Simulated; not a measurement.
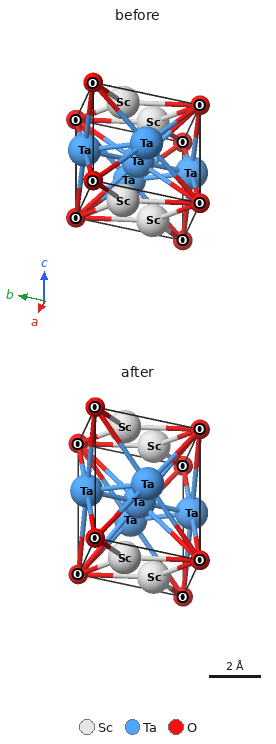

The structure of a crystal of Sc2Ta3O (a generated structure, set up in P6/mmm) (coarse preliminary run) before (top) and after (bottom) a relaxation, at one scale.

A ball-and-stick model of the cell of the calculation, seen from a free direction.

All numbers below come from DFT PBE, scalar-relativistic, plane waves, PAW. (plane-wave cutoff 420 eV; k-point mesh 6 × 6 × 4; occupations gaussian; smearing width 0.1 eV; no spin polarisation; cell and atoms relaxed; force threshold 0.04 eV/Å; at most 70 steps)

### Describe what moved and what it gained.

The atoms keep their places relative to the cell (all moves are under 0.005 Å). The drawn cell changes as follows: a = b 5.351 → 5.247 Å (−1.9 %), c 4.065 → 5.426 Å (+33.5 %); the volume changes by +28.4 %. Near-neighbour distances that change, for instance: Sc–Ta 2.553 → 3.107 Å, O–Ta 3.360 → 3.774 Å, Sc–Sc 3.089 → 3.029 Å, O–Sc 3.089 → 3.029 Å. The space group stays P6/mmm (No. 191). Over 9 accepted moves (11 points after the start) the energy falls by 834 meV per atom. All forces vanish by symmetry, so only the cell relaxes. Pressure: 34.04 GPa at the start and −0.14 GPa at the end. The SCF was repeated twice at an unchanged geometry on a basis and grid sized afresh for the cell, which shifted the energy by 50.6 meV per atom at most. Cost: 2.1 min on 1 thread of Intel(R) Xeon(R) Processor @ 2.70GHz, with other jobs on the host, peak memory 0.47 GiB.

Limits of the set-up: the k-point mesh may be coarse for a cell with partly filled bands.
